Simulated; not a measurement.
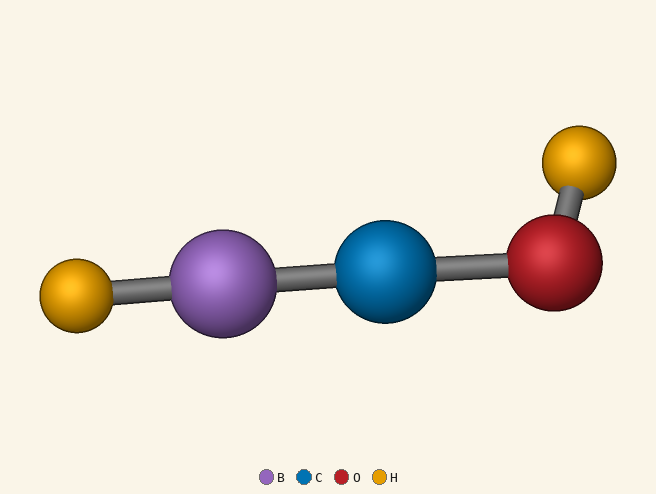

The species has charge −1 and is a spin singlet. Computed geometry: PBE0-D4/def2-TZVPD optimisation. No frequency run is at hand to confirm it as a minimum. Method: RHF-CCSD(T), frozen core/def2-TZVPPD.

### Give the T1 diagnostic at this level.

0.015.

Run time: the CCSD(T)/def2-TZVPPD run behind this (5 atoms in its input) took 15 s of wall time on 2 threads of Arm Neoverse V1. The host was shared with other jobs. The program was a development build.
